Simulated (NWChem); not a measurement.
## Property calculation of SnH2OF (part 1 of 2)

SnH2OF, multiplicity 2, SMILES [OH][SnH][F], computed with M06-2X/def2-TZVPP, UKS, core potentials def2-TZVPP (NWChem 7.3.0).

The geometry comes from this level: PBE0-D4/def2-TZVP.

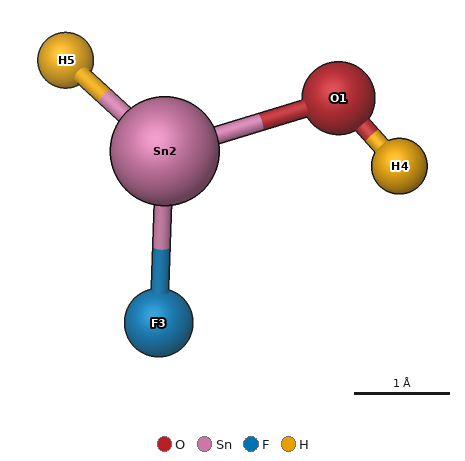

Figure 1. The structure (ball-and-stick view, seen at a tilt; atoms are numbered from 1 in the order of the input). Sticks mark near contacts. Bond lengths as drawn: F–Sn 1.93 Å, H–O 0.96 Å, H–Sn 1.74 Å and O–Sn 1.96 Å.

Input
```
start fh2osn
memory total 2200 mb

geometry units angstrom noautosym nocenter noautoz
  O    -0.684100   -1.180600    0.020800
  Sn    0.295400    0.403600    0.636100
  F    -0.050500    1.682400   -0.773100
  H    -1.495200   -0.969000   -0.450900
  H     1.984200   -0.010100    0.525500
end

basis spherical bse
  * library def2-TZVPP
end

ecp bse
  Sn library def2-TZVPP
end

dft
  xc m06-2x
  mult 2
  grid fine
  convergence energy 1e-08
  maxiter 100
  mulliken
  noprint "final vectors analysis"
end

property
  dipole
  quadrupole
  mulliken
end

task dft property
```

Launch command:
```bash
nwchem fh2osn.nw > fh2osn.out
```

The program's output
```
Northwest Computational Chemistry Package (NWChem) 7.3.0
             --------------------------------------------------------

           Job information
           ---------------

    nwchem branch   = 7.3.0
    use scalapack   = T
    input           = fh2osn.nw
    prefix          = fh2osn.
    data base       = ./fh2osn.db
    status          = startup
    nproc           =        1

           Memory information
           ------------------

    heap     =     72089596 doubles =      550.0 Mbytes
    stack    =     72089601 doubles =      550.0 Mbytes
    global   =    144179200 doubles =     1100.0 Mbytes (distinct from heap & stack)
    total    =    288358397 doubles =     2200.0 Mbytes
    verify   = yes
    hardfail = no

           Directory information
           ---------------------

  0 permanent = .
  0 scratch   = .

                                NWChem Input Module
                                -------------------

 Scaling coordinates for geometry "geometry" by  1.889725989
 (inverse scale =  0.529177249)

                             Geometry "geometry" -> ""
                             -------------------------

 Output coordinates in angstroms (scale by  1.889725989 to convert to a.u.)

  No.       Tag          Charge          X              Y              Z
 ---- ---------------- ---------- -------------- -------------- --------------
    1 O                    8.0000    -0.68410000    -1.18060000     0.02080000
    2 Sn                  50.0000     0.29540000     0.40360000     0.63610000
    3 F                    9.0000    -0.05050000     1.68240000    -0.77310000
    4 H                    1.0000    -1.49520000    -0.96900000    -0.45090000
    5 H                    1.0000     1.98420000    -0.01010000     0.52550000

      Atomic Mass
      -----------

      O                 15.994910
      Sn               117.901800
      F                 18.998400
      H                  1.007825

 Effective nuclear repulsion energy (a.u.)     278.4822511506

            Nuclear Dipole moment (a.u.)
            ----------------------------
        X                 Y               Z
 ---------------- ---------------- ----------------
    17.6343560076    47.0498307459    47.4096345741

            XYZ format geometry
            -------------------
     5
 geometry
 O                    -0.68410000    -1.18060000     0.02080000
 Sn                    0.29540000     0.40360000     0.63610000
 F                    -0.05050000     1.68240000    -0.77310000
 H                    -1.49520000    -0.96900000    -0.45090000
 H                     1.98420000    -0.01010000     0.52550000

 ==============================================================================
                                internuclear distances
 ------------------------------------------------------------------------------
       center one      |      center two      | atomic units |  angstroms
 ------------------------------------------------------------------------------
    2 Sn               |   1 O                |     3.70680  |     1.96156
    3 F                |   2 Sn               |     3.65496  |     1.93412
    4 H                |   1 O                |     1.81764  |     0.96185
    5 H                |   2 Sn               |     3.29237  |     1.74225
 ------------------------------------------------------------------------------
                         number of included internuclear distances:          4
 ==============================================================================

 ==============================================================================
                                 internuclear angles
 ------------------------------------------------------------------------------
        center 1       |       center 2       |       center 3       |  degrees
 ------------------------------------------------------------------------------
    2 Sn               |   1 O                |   4 H                |   113.41
    1 O                |   2 Sn               |   3 F                |   102.48
    1 O                |   2 Sn               |   5 H                |   105.80
    3 F                |   2 Sn               |   5 H                |   106.51
 ------------------------------------------------------------------------------
                            number of included internuclear angles:          4
 ==============================================================================

 Summary of "ao basis" -> "" (spherical)
 ------------------------------------------------------------------------------
       Tag                 Description            Shells   Functions and Types
 ---------------- ------------------------------  ------  ---------------------
 *                         def2-TZVPP                 on all atoms

                 ECP       "ecp basis" -> "" (cartesian)
                -----
  [basis functions not shown]

                              NWChem Property Module
                              ----------------------

  itol2e modified to match energy
  convergence criterion.

                                 NWChem DFT Module
                                 -----------------

                      Basis "ao basis" -> "ao basis" (spherical)
                      -----
  [basis functions not shown]

 Summary of "ao basis" -> "ao basis" (spherical)
 ------------------------------------------------------------------------------
       Tag                 Description            Shells   Functions and Types
 ---------------- ------------------------------  ------  ---------------------
 O                         def2-TZVPP               11       31   5s3p2d1f
 Sn                        def2-TZVPP               16       50   6s5p3d2f
 F                         def2-TZVPP               11       31   5s3p2d1f
 H                         def2-TZVPP                6       14   3s2p1d

 Summary of "ao basis" -> "ao basis" (spherical)
 ------------------------------------------------------------------------------
       Tag                 Description            Shells   Functions and Types
 ---------------- ------------------------------  ------  ---------------------
 O                         def2-TZVPP               11       31   5s3p2d1f
 Sn                        def2-TZVPP               16       50   6s5p3d2f
 F                         def2-TZVPP               11       31   5s3p2d1f
 H                         def2-TZVPP                6       14   3s2p1d

  Caching 1-el integrals

            General Information
            -------------------
          SCF calculation type: DFT
          Wavefunction type:  spin polarized.
          No. of atoms     :     5
          No. of electrons :    41
           Alpha electrons :    21
            Beta electrons :    20
          Charge           :     0
          Spin multiplicity:     2
          Use of symmetry is: off; symmetry adaption is: off
          Maximum number of iterations: 100
          AO basis - number of functions:   140
                     number of shells:    50
          Convergence on energy requested:  1.00D-08
          Convergence on density requested:  1.00D-05
          Convergence on gradient requested:  5.00D-04

              XC Information
              --------------
                       M06-2X Method XC Functional
                     Hartree-Fock (Exact) Exchange  0.540
                        M06-2X Exchange Functional  1.000
                      M06-2X Correlation Potential  1.000

             Grid Information
             ----------------
          Grid used for XC integration:  fine
          Radial quadrature: Mura-Knowles
          Angular quadrature: Lebedev.
          Tag              B.-S. Rad. Rad. Pts. Rad. Cut. Ang. Pts.
          ---              ---------- --------- --------- ---------
          O                   0.60       70          10.0       590
          Sn                  1.45      141          10.0       974
          F                   0.50       70          10.0       590
          H                   0.35       60          11.0       590
          Grid pruning is: on
          Number of quadrature shells:   401
          Spatial weights used:  Erf1

          Convergence Information
          -----------------------
          Convergence aids based upon iterative change in
          total energy or number of iterations.
          Levelshifting, if invoked, occurs when the
          HOMO/LUMO gap drops below (HL_TOL):  1.00D-02
          DIIS, if invoked, will attempt to extrapolate
          using up to (NFOCK): 10 stored Fock matrices.

                    Damping( 0%)  Levelshifting(0.5)       DIIS
                  --------------- ------------------- ---------------
          dE  on:    start            ASAP                start
          dE off:    2 iters        100 iters           100 iters

      Screening Tolerance Information
      -------------------------------
          Density screening/tol_rho:  1.00D-11
          AO Gaussian exp screening on grid/accAOfunc:  18
          CD Gaussian exp screening on grid/accCDfunc:  20
          XC Gaussian exp screening on grid/accXCfunc:  20
          Schwarz screening/accCoul:  1.00D-09

      Superposition of Atomic Density Guess
      -------------------------------------

 Sum of atomic energies:        -424.31410772

      Non-variational initial energy
      ------------------------------

 Total energy =    -388.641056
 1-e energy   =    -887.596703
 2-e energy   =     364.271228
 HOMO         =      -0.183131
 LUMO         =       0.018007

   Time after variat. SCF:      1.4

     ---------------------------------------------
      Total Density - Mulliken Population Analysis
     ---------------------------------------------

    Atom       Charge   Shell Charges
 -----------   ------   -------------------------------------------------------
    1 O    8     8.91   0.79  1.18  0.60  0.95  0.26  2.03  2.17  0.92  0.00  0.01  0.00
    2 Sn  22    20.64   0.28 -0.76  1.52  0.95  0.86  0.66 -0.40  6.35  0.41  0.44  0.15  8.95  1.07  0.09  0.01  0.05
    3 F    9     9.71   0.77  1.20  0.62  1.02  0.33  2.40  2.38  0.98  0.00  0.00  0.00
    4 H    1     0.66   0.20  0.31  0.07  0.02  0.05  0.01
    5 H    1     1.08   0.19  0.52  0.35  0.00  0.01  0.00

     --------------------------------------------
      Spin Density - Mulliken Population Analysis
     --------------------------------------------

    Atom       Charge   Shell Charges
 -----------   ------   -------------------------------------------------------
    1 O    8     0.05   0.00 -0.00  0.00  0.00 -0.01  0.03  0.03 -0.01  0.00  0.00  0.00
    2 Sn  22     0.71   0.00 -0.01  0.02 -0.01  0.12  0.22 -0.00  0.00  0.09  0.18  0.09  0.00 -0.00  0.00  0.00  0.00
    3 F    9     0.02   0.00 -0.00  0.00  0.00 -0.01  0.02  0.01 -0.01  0.00  0.00 -0.00
    4 H    1     0.01   0.00  0.00  0.01  0.00  0.00  0.00
    5 H    1     0.22   0.04  0.10  0.08  0.00 -0.00 -0.00
   Time prior to 1st pass:      1.4

 Grid_pts file          = ./fh2osn.gridpts.0
 Record size in doubles =  12289        No. of grid_pts per rec  =   3070
 Max. records in memory =    141        Max. recs in file   = *********

           Memory utilization after 1st SCF pass:
           Heap Space remaining (MW):       36.78            36782316
          Stack Space remaining (MW):       72.09            72088292
```

The NWChem run behind this (5 atoms in its input) took 66 s of wall time on one thread of AMD EPYC 7R13 (Zen 3). The host was shared with other jobs.
